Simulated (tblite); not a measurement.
## Run report: C4H11N2OSi, frequency calculation

The run: frequency calculation of C4H11N2OSi, multiplicity 2, SMILES [CH2]C(=O)N[SiH2]N(C)C. Method and program: GFN2-xTB harmonic vibrations, gas phase (tblite 0.8.0).

It belongs to a series of runs on one base structure; here: H removed from sp3 C.

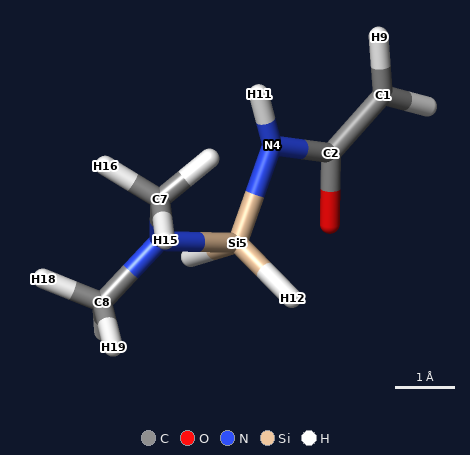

Figure 1. The structure (stick view, seen at an oblique angle; atoms are numbered from 1 in the order of the input). Bond lengths as drawn: C–C 1.38 Å, C–H 1.07 to 1.10 Å, C–N 1.35 to 1.43 Å, C–O 1.28 Å, H–N 1.00 Å, H–Si 1.46 to 1.47 Å and N–Si 1.76 to 1.77 Å.

**Input**
```
{"job": {"kind": "ir", "xc": "GFN2-xTB", "basis": "xTB"}, "charge": 0, "multiplicity": 2}
C      3.684292     0.005164    -0.482377
C      2.360179    -0.376301    -0.474766
O      1.901056    -1.518185    -0.814081
N      1.317934     0.402563    -0.107801
Si     0.062939    -0.804797    -0.366921
N     -1.386910     0.094546     0.105884
C     -1.463132     1.028959     1.186402
C     -2.662088    -0.397420    -0.299978
H      3.972888     0.998809    -0.196083
H      4.440464    -0.681224    -0.810276
H      1.409515     1.367964     0.153983
H      0.087696    -1.837603     0.676273
H     -0.259634    -0.983281    -1.778937
H     -0.463279     1.268775     1.533535
H     -2.038651     0.618104     2.025175
H     -1.960714     1.951038     0.864371
H     -2.536090    -1.085960    -1.128323
H     -3.312331     0.425413    -0.612773
H     -3.163936    -0.927026     0.519231
```

The first line tells a small driver script what to run in tblite; the rest is the geometry in Å.

Command:
```bash
OMP_NUM_THREADS=1 python <driver script> task.json out
```

**Output**
```
mode    cm-1     km/mol
  1      44.0      1.59
  2      90.0      4.19
  3     103.9      0.61
  4     119.1      3.30
  5     149.7      1.54
  6     174.8      4.28
  7     207.6     11.17
  8     264.3     10.44
  9     282.7      1.21
 10     365.4      2.74
 11     392.6      1.37
 12     452.0    134.00
 13     480.9     11.32
 14     493.5     17.37
 15     552.9      1.20
 16     596.7     79.10
 17     631.1     22.31
 18     645.7     25.00
 19     698.4     61.39
 20     780.2     24.34
 21     848.7     12.13
 22     871.8      1.40
 23     947.1      7.15
 24    1021.6      2.90
 25    1052.5      0.07
 26    1064.0      1.72
 27    1072.3      0.41
 28    1105.1      5.78
 29    1164.8     10.21
 30    1233.3     14.64
 31    1269.8     77.95
 32    1366.5     25.92
 33    1401.3    120.15
 34    1409.7     71.56
 35    1418.8      6.93
 36    1468.6      3.77
 37    1479.1     14.25
 38    1484.2      1.91
 39    1496.4     24.97
 40    1506.6    224.84
 41    2206.5    138.10
 42    2296.2    222.88
 43    2884.7     97.89
 44    2886.3     18.61
 45    2920.2     86.03
 46    2936.4    113.15
 47    3053.1     20.83
 48    3061.7     29.64
 49    3131.6      4.71
 50    3182.5     15.60
 51    3490.7      0.33
```

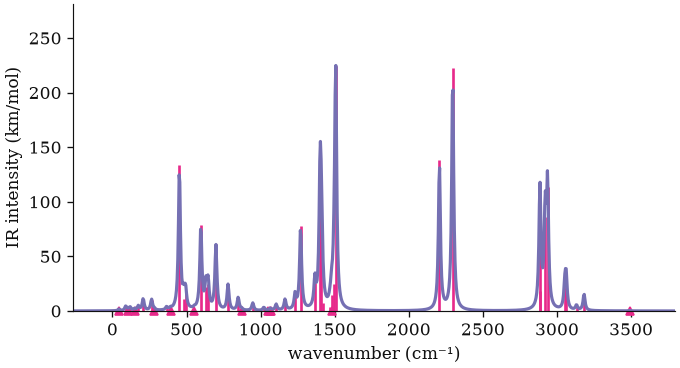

Figure 2. Harmonic infrared spectrum, unscaled: sticks (degenerate modes added up, dark ones marked on the axis) with a Lorentzian envelope of 16 cm⁻¹ full width, scaled to the tallest stick. 51 modes from 44 to 3491 cm⁻¹, none imaginary. The strongest line is at 1507 cm⁻¹ (225 km/mol).

**Key numbers**

| quantity | value |
| --- | --- |
| outcome | converged |
| total energy | −702.0884 eV |
| zero-point energy | 91.8610 kcal/mol |
| hardware | 1 CPU thread, shared host |
| wall time | 0.69 s |
| peak memory | 0.18 GiB |

Hardware: one thread of Arm Neoverse V2. The machine was shared with other jobs.
